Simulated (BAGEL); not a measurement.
# AlH2ClF− (SMILES [F][AlH2-][Cl]) at 3 levels

We compute a comparison of 3 runs (HF/STO-3G, HF/def2-SVP, B3LYP/6-31G*) of AlH2ClF−. 

The results are computed with BAGEL 1.2.2.

1 further run of the same task is left out (it didn't finish).

## Step 1: The structure to begin with

AlH2ClF−: 5 atoms, total charge -1, spin state singlet. SMILES: `[F][AlH2-][Cl]`. The shape comes from GFN2-xTB, which is rough for such elements, and wasn't checked as a minimum.

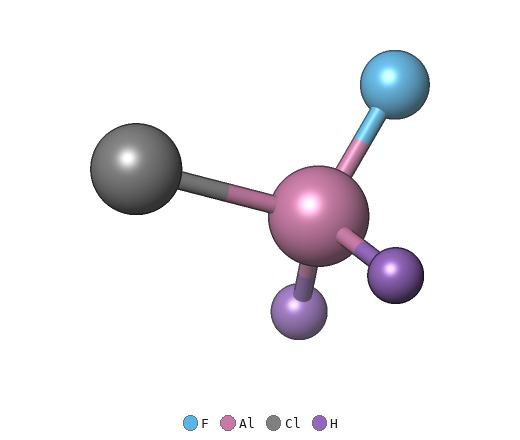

Viewed from a chosen angle; fluorine blue, aluminium pink, chlorine grey, hydrogen purple.

## Step 2: A single-point energy at HF/STO-3G (run 1)

input.json

```json
{ "bagel" : [

{
  "title" : "molecule",
  "basis" : "sto-3g",
  "df_basis" : "qzvpp-jkfit",
  "angstrom" : "true",
  "geometry" : [
    { "atom" : "F", "xyz" : [   -1.193270,    0.114160,    1.228710 ] },
    { "atom" : "Al", "xyz" : [   -0.086940,    0.062310,   -0.052380 ] },
    { "atom" : "Cl", "xyz" : [    1.653880,   -0.992940,    0.511330 ] },
    { "atom" : "H", "xyz" : [   -0.732650,   -0.721820,   -1.269020 ] },
    { "atom" : "H", "xyz" : [    0.358980,    1.538300,   -0.418630 ] }
  ]
},
{ "title" : "hf", "charge" : -1, "df" : "false" },
{ "title" : "print", "file" : "orbitals.molden", "orbitals" : "true" }

]}
```

The run is started by

```sh
$ BAGEL_NUM_THREADS=1 BAGEL input.json > input.out
```

Output:

```text
* using 1 threads per process

  ===============================================================
  ===============================================================

  *** Geometry ***

  { "atom" : "F", "xyz" : [     -2.254953,      0.215731,      2.321925 ] },
  { "atom" : "Al", "xyz" : [     -0.164293,      0.117749,     -0.098984 ] },
  { "atom" : "Cl", "xyz" : [      3.125380,     -1.876385,      0.966274 ] },
  { "atom" : "H", "xyz" : [     -1.384508,     -1.364042,     -2.398100 ] },
  { "atom" : "H", "xyz" : [      0.678374,      2.906966,     -0.791096 ] },

  Number of auxiliary basis functions:      369

  Since a DF basis is specified, we compute 2- and 3-index integrals:
    o Being stored without compression. Storage requirement is 0.002 GB

  Number of basis functions:       25
  Number of electrons      :       41

    * METHOD: MOLECULE                             0.08

  *** RHF ***

  === Nuclear Repulsion ===
   136.1868319180

      * DIIS with orbital gradients will be used.

  === RHF iteration (sto-3g) ===
      0       -792.75824147          0.01728693           0.02
      1       -792.82570500          0.00281813           0.02
      2       -792.82808658          0.00062450           0.02
      3       -792.82822986          0.00009787           0.02
      4       -792.82823410          0.00001849           0.02
      5       -792.82823426          0.00000204           0.02
      6       -792.82823426          0.00000014           0.02
      7       -792.82823426          0.00000003           0.02
      8       -792.82823426          0.00000001           0.02
    * SCF iteration converged.

    * Permanent dipole moment:
           (    0.077389,     0.080427,    -0.318612) a.u.

    * METHOD: HF                                   0.23

    * METHOD: PRINT                                0.00

  ===============================================================
```

Run time: 0.48 s. Hardware: 1 thread of Arm Neoverse V2, shared host.

## Step 3: The energy at HF/def2-SVP (run 2)

job.json

```json
{ "bagel": [

{
  "title": "molecule",
  "basis": "svp",
  "df_basis": "qzvpp-jkfit",
  "geometry": [
    { "atom": "F", "xyz": [    -2.25495349,     0.21573113,     2.32192539 ] },
    { "atom": "Al", "xyz": [    -0.16429279,     0.11774883,    -0.09898385 ] },
    { "atom": "Cl", "xyz": [     3.12538024,    -1.87638466,     0.96627366 ] },
    { "atom": "H", "xyz": [    -1.38450785,    -1.36404211,    -2.39810025 ] },
    { "atom": "H", "xyz": [     0.67837388,     2.90696570,    -0.79109605 ] }
  ]
},

{
  "title": "hf",
  "charge": -1,
  "df": false
},

{
  "title": "print",
  "file": "orbitals.molden",
  "orbitals": true
}

]}
```

The run is started by

```sh
$ BAGEL_NUM_THREADS=1 BAGEL job.json > job.out
```

Output:

```text
* using 1 threads per process

  ===============================================================
  ===============================================================

  *** Geometry ***

  { "atom" : "F", "xyz" : [     -2.254953,      0.215731,      2.321925 ] },
  { "atom" : "Al", "xyz" : [     -0.164293,      0.117749,     -0.098984 ] },
  { "atom" : "Cl", "xyz" : [      3.125380,     -1.876385,      0.966274 ] },
  { "atom" : "H", "xyz" : [     -1.384508,     -1.364042,     -2.398100 ] },
  { "atom" : "H", "xyz" : [      0.678374,      2.906966,     -0.791096 ] },

  Number of auxiliary basis functions:      369

  Since a DF basis is specified, we compute 2- and 3-index integrals:
    o Being stored without compression. Storage requirement is 0.011 GB

  Number of basis functions:       60
  Number of electrons      :       41

    * METHOD: MOLECULE                             0.09

  *** RHF ***

  === Nuclear Repulsion ===
   136.1868320720

      * DIIS with orbital gradients will be used.

  === RHF iteration (svp) ===
      0       -799.77877643          0.03111348           0.11
      1       -801.76255295          0.02075006           0.11
      2       -801.89568998          0.00377832           0.11
      3       -801.90345920          0.00079194           0.11
      4       -801.90381543          0.00017033           0.10
      5       -801.90383681          0.00004770           0.10
      6       -801.90383864          0.00000977           0.10
      7       -801.90383871          0.00000273           0.10
      8       -801.90383871          0.00000059           0.10
      9       -801.90383871          0.00000017           0.09
     10       -801.90383871          0.00000008           0.09
     11       -801.90383871          0.00000002           0.09
     12       -801.90383871          0.00000000           0.08
    * SCF iteration converged.

    * Permanent dipole moment:
           (   -0.511020,     0.399583,    -0.409636) a.u.

    * METHOD: HF                                   1.39

    * METHOD: PRINT                                0.01

  ===============================================================
```

It took 1.7 s on 1 thread of Arm Neoverse V2, shared host.

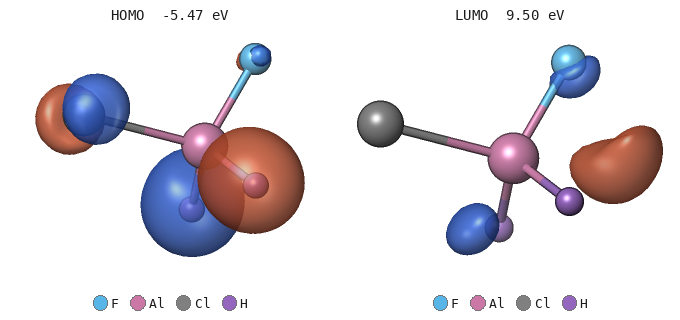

Frontier orbitals of this run, surfaces at ±0.2 Å^-3/2.

## Step 4: A single-point energy at B3LYP/6-31G(d) (density fitting with qzvpp-jkfit, spherical functions) (run 3)

calc.json

```json
{ "bagel": [

{
  "title": "molecule",
  "basis": "6-31gs.json",
  "df_basis": "qzvpp-jkfit",
  "angstrom": true,
  "geometry": [
    { "atom": "F", "xyz": [      -1.193270,       0.114160,       1.228710 ] },
    { "atom": "Al", "xyz": [      -0.086940,       0.062310,      -0.052380 ] },
    { "atom": "Cl", "xyz": [       1.653880,      -0.992940,       0.511330 ] },
    { "atom": "H", "xyz": [      -0.732650,      -0.721820,      -1.269020 ] },
    { "atom": "H", "xyz": [       0.358980,       1.538300,      -0.418630 ] }
  ]
},

{ "title": "ks", "xc_func": "b3lyp", "charge": -1 },

{ "title": "print", "file": "orbitals.molden", "orbitals": true }

]}
```

The basis set 6-31G* is read from a file made from the Basis Set Exchange's data (not shown).

The run is started by

```sh
$ BAGEL_NUM_THREADS=1 BAGEL calc.json > calc.out
```

Output:

```text
* using 1 threads per process

  ===============================================================
  ===============================================================

  *** Geometry ***

  { "atom" : "F", "xyz" : [     -2.254953,      0.215731,      2.321925 ] },
  { "atom" : "Al", "xyz" : [     -0.164293,      0.117749,     -0.098984 ] },
  { "atom" : "Cl", "xyz" : [      3.125380,     -1.876385,      0.966274 ] },
  { "atom" : "H", "xyz" : [     -1.384508,     -1.364042,     -2.398100 ] },
  { "atom" : "H", "xyz" : [      0.678374,      2.906966,     -0.791096 ] },

  Number of auxiliary basis functions:      369

  Since a DF basis is specified, we compute 2- and 3-index integrals:
    o Being stored without compression. Storage requirement is 0.009 GB

  Number of basis functions:       54
  Number of electrons      :       41

    * METHOD: MOLECULE                             0.10

  *** Kohn-Sham DFT ***

    * Removing 7521 points whose weight is below 1.00e-10
    * Grid points: 67009

  === Nuclear Repulsion ===
   136.1868319180

       - DIIS with orbital gradients will be used.

  === KS iteration (b3lyp / 6-31gs.json) ===
      0       -785.48662077          0.14062522           0.15
      1       -772.67520904          0.16532307           0.11
      2       -748.95321098          0.32009707           0.10
      3       -794.63462129          0.10809754           0.10
      4       -803.49079783          0.02908693           0.10
      5       -803.74727823          0.01570309           0.10
      6       -803.85730079          0.00432293           0.11
      7       -803.86506463          0.00089309           0.12
      8       -803.86531811          0.00020018           0.12
      9       -803.86532187          0.00014347           0.13
     10       -803.86532778          0.00000821           0.12
     11       -803.86532779          0.00000190           0.12
     12       -803.86532780          0.00000046           0.12
     13       -803.86532780          0.00000009           0.12
     14       -803.86532780          0.00000001           0.12
     15       -803.86532780          0.00000001           0.12
    * SCF iteration converged.

    * Permanent dipole moment:
           (   -0.345144,     0.317738,    -0.404460) a.u.

    * METHOD: KS                                   2.06

    * METHOD: PRINT                                0.01

  ===============================================================
```

It took 2.3 s on 1 thread of Arm Neoverse V2, shared host.

## Step 5: All runs side by side

| run | level | integral approximation | energy (Eh) | HOMO energy (eV) | LUMO energy (eV) | HOMO–LUMO gap (eV) | wall time |
| --- | --- | --- | --- | --- | --- | --- | --- |
| 1 | HF/STO-3G | none | -792.828234 | -2.02 | 19.80 | 21.83 | 0.48 s |
| 2 | HF/def2-SVP | none | -801.903839 | -5.47 | 9.50 | 14.97 | 1.7 s |
| 3 | B3LYP/6-31G* (density fitting with qzvpp-jkfit, spherical functions) | qzvpp-jkfit | -803.865328 | -1.97 | 5.84 | 7.81 | 2.3 s |

## Step 6: Summary of results

```
                                                    quantity          value
                                         run 3: total energy  -803.86533 Eh
                                          run 3: HOMO energy       -1.97 eV
                                          run 3: LUMO energy        5.84 eV
run 3: HOMO–LUMO gap (to an unbound level, set by the basis)        7.81 eV
```

In words: The HOMO–LUMO gap runs from 7.81 eV (B3LYP/6-31G*) to 21.83 eV (HF/STO-3G). The two ends differ in method and basis. The empty levels of an anion lie above zero and hang on the basis. In run 1 the basis is minimal, so the values are rough. All runs together took 4.5 s, the longest 2.3 s.
